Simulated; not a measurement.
# Na(110) film, 1 layer, flat: channels in plane against thickness, part 2 of 2

Aim: the ballistic channels of flat films against thickness, first Na(110) film, 1 layer, flat.

unnamed code; plane-wave DFT, PBE, PAW files; ballistic transport by layer matching (Landauer), zero bias.

So far, lead conductance per cell (G₀): step 2 (with 1 layer) 0.963.

## (6) With 5 layers, thickness 15.17 A

The film grows to 5 layers.

System of this step: Na(110) film, 5 layers, flat. The cell holds 10 atoms: 10 Na. Its edges and angles: a = 23.136 Å, b = 4.291 Å, c = 6.068 Å, α = 90.0°, β = 90.0°, γ = 90.0°. It derives from Na. Vacuum lies along a. The structure's axis is c.

File input.yaml:

```yaml
crystal:
  lattice:
    - [23.1356494214, 0.0, 0.0]
    - [0.0, 4.2906, 0.0]
    - [0.0, 0.0, 6.0678247107]
  atoms:
    - { symbol: Na, position: [0.194505022, 0.0, 0.0] }
    - { symbol: Na, position: [0.194505022, 0.5, 0.5] }
    - { symbol: Na, position: [0.3256408419, 0.5, 0.0] }
    - { symbol: Na, position: [0.3256408419, 0.0, 0.5] }
    - { symbol: Na, position: [0.4567766618, 0.0, 0.0] }
    - { symbol: Na, position: [0.4567766618, 0.5, 0.5] }
    - { symbol: Na, position: [0.5879124817, 0.5, 0.0] }
    - { symbol: Na, position: [0.5879124817, 0.0, 0.5] }
    - { symbol: Na, position: [0.7190483015, 0.0, 0.0] }
    - { symbol: Na, position: [0.7190483015, 0.5, 0.5] }
kpoints:
  mp_grid: { grid: [1, 10, 7] }
hamiltonian:
  xc: pbe
scf:
  occupations: { method: fermi_dirac, width: 0.1 }
output:
  transmission:
    leads: [[0, 0]]
    kmesh: [1, 28]
    e_range: [-0.27, 0.27]
    de: 0.036
```

Command:

```console
$ dft run input.yaml --threads 4 --pin off --max-ram 8192MiB --backend cpu --events-out ev --progress --plain --runs-dir out
```

Numbers of over 12 decimals in the logs are rounded to 6 here.

What it wrote:

```text
[...]
Crystal: 10 atoms, lattice volume = 602.328 Å³
Basis set: ecut = 420 eV, 11795 PW (Γ)
Bands: 55, of which v1, the nominal top of the filled ones, is band 45 counted from 1 (44 counted from 0)
Symmetry: 16 space group operations
[...]
k-points: 24 of 70
[...]
k-point 23: bands = [... 41 lower, -0.1600, 0.1833, 0.1833, 0.4040, 0.4040, 0.7304, 0.7304, 0.7415, ... 6 higher]
--- Transmission ---
  basis      : 883 plane waves across, 8 finite elements along
  points     : 15, standing for a mesh of 1 x 28
[...]
crystal 0  : Na10, at the sites [0, 0], period 6.0678 Å: whole cells are its period
[...]
filled         : 8.4 meV over the level at which it is neutral
    channels       : 4.535714e0 a spin
[...]
[key lines of the parts left out:]
SCF converged after 7 iterations
Free energy (F): -14863.530426 eV
Fermi energy:    0.079651 eV
```

The job ended after 17 min (4 threads of AMD EPYC 9R45, shared host; peak memory 4.8 GiB).

Numbers from this step:

```yaml
free_energy: -14863.5304 eV
energy_at_zero_smearing: -14863.4375 eV
fermi_energy: 0.07965 eV
cell_area: 99.27 Å²
open_channels_per_spin_nearest_the_fermi_level: 4.464
estimated_errors_of_the_lead_s_conductance: 0, 2.5, 0.5 % (band edges, k-mesh, distance from neutral)
lead_conductance_per_cell: 4.483 G₀
```

Per spin. Table of open channels, zone mean, lead by energy, zero at the Fermi level:

```tsv
energy (eV)	open channels, zone mean, lead
-0.270	3.93
-0.234	3.93
-0.198	4.04
-0.162	4.18
-0.126	4.18
-0.090	4.25
-0.054	4.25
-0.018	4.46
0.018	4.54
0.054	4.54
0.090	4.68
0.126	4.68
0.162	4.75
0.198	4.75
0.234	4.75
0.270	4.89
```

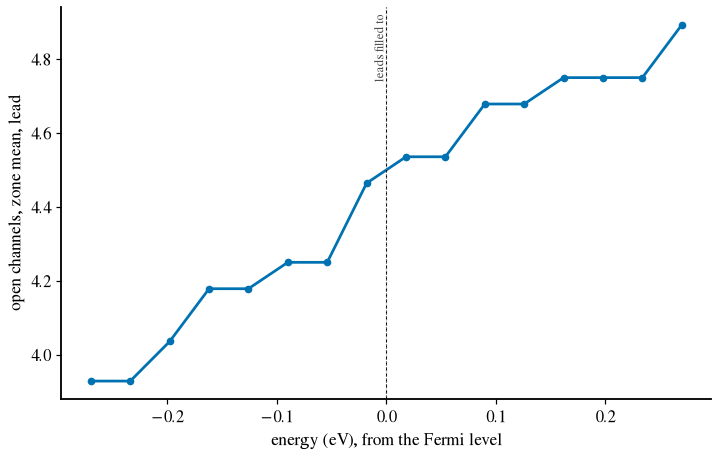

Open channels, zone mean, lead, plotted against energy.

The lead conductance per cell is 4.48 G₀, 25 % over the 3.60 G₀ of the last finished run.

## (7) All levels side by side

Times are for 4 threads of AMD EPYC 9R45, shared host. The runs compared:

```tsv
no.	layers	lead conductance per cell (G₀)	time	memory (GiB)
1	1	0.9630	77 s	1.8
2	2	1.847	2.6 min	2.8
3	3	2.743	4.9 min	4.1
4	4	3.599	7.8 min	5.6
5	5	4.483	17 min	4.8
```

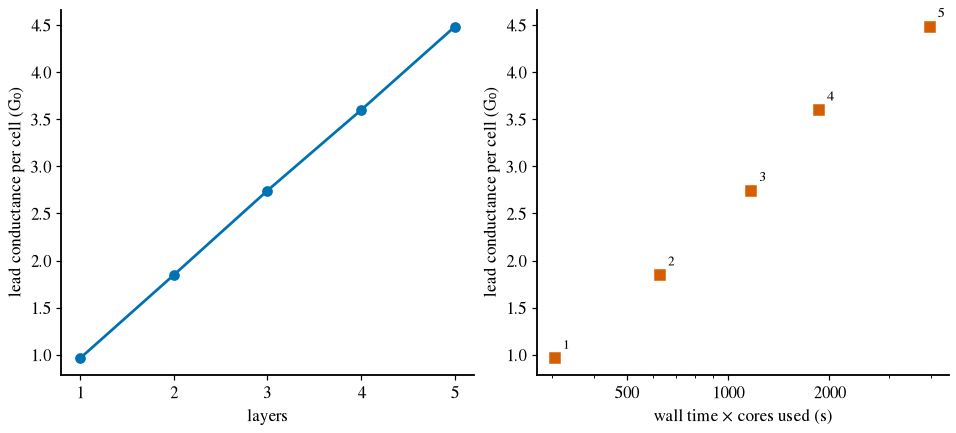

The series as plots; the last panel sets the first result against cost, with the runs numbered as in the table.

The runs together. Open channels, zone mean against energy, zero at the Fermi level:

```tsv
energy (eV)	1	2	3	4	5
-0.270	0.893	1.71	2.46	3.29	3.93
-0.234	0.893	1.71	2.54	3.29	3.93
-0.198	0.893	1.79	2.61	3.36	4.04
-0.162	0.893	1.79	2.61	3.36	4.18
-0.126	0.893	1.79	2.68	3.36	4.18
-0.090	0.964	1.79	2.68	3.43	4.25
-0.054	0.964	1.79	2.68	3.5	4.25
-0.018	0.964	1.86	2.68	3.57	4.46
0.018	0.964	1.86	2.82	3.64	4.54
0.054	0.964	1.93	2.82	3.71	4.54
0.090	0.964	1.93	2.82	3.71	4.68
0.126	0.964	1.93	2.82	3.71	4.68
0.162	0.964	1.93	2.82	3.79	4.75
0.198	1.04	2	2.82	3.79	4.75
0.234	1.04	2	2.96	3.93	4.75
0.270	1.04	2	2.96	3.93	4.89
```

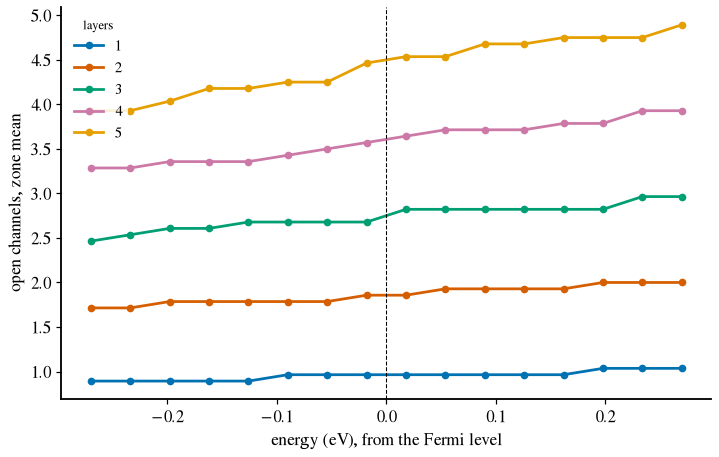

Open channels, zone mean, plotted against energy.

## (8) Summary of results

```
conductance per cell, 1 layer  : 0.963 G₀
conductance per cell, 2 layers : 1.85 G₀
conductance per cell, 3 layers : 2.74 G₀
conductance per cell, 4 layers : 3.60 G₀
conductance per cell, 5 layers : 4.48 G₀
```

In words: The conductance per cell width goes from 0.963 G0 at 1 to 4.48 G0 at 5 layers. Over the film's own cross-section (layers × spacing × width) the conductance runs from 0.57 to 0.53×10¹⁵ S/m²; that nominal section leaves out the charge that spills into the vacuum, which flatters the thinnest films. The gains from one thickness to the next are 0.88, 0.90, 0.86 and 0.88 G0 per added layer; their spread isn't beyond the error estimates. The film repeats perfectly along the current, so nothing scatters; its faces are clean and not relaxed. The program's error estimates for the conductances, leads' steps apart, run from 2.5 to 12 %.

[Logs are printed without paths, hosts, clocks, repeated set-up lines and the standing remarks that a program may print on its own settings, such as how far it seeks lower states.]

[Hosts, paths, dates, database ids (printed as entryN), source tags and the programs' standing remarks are cut or masked in the printed files.]
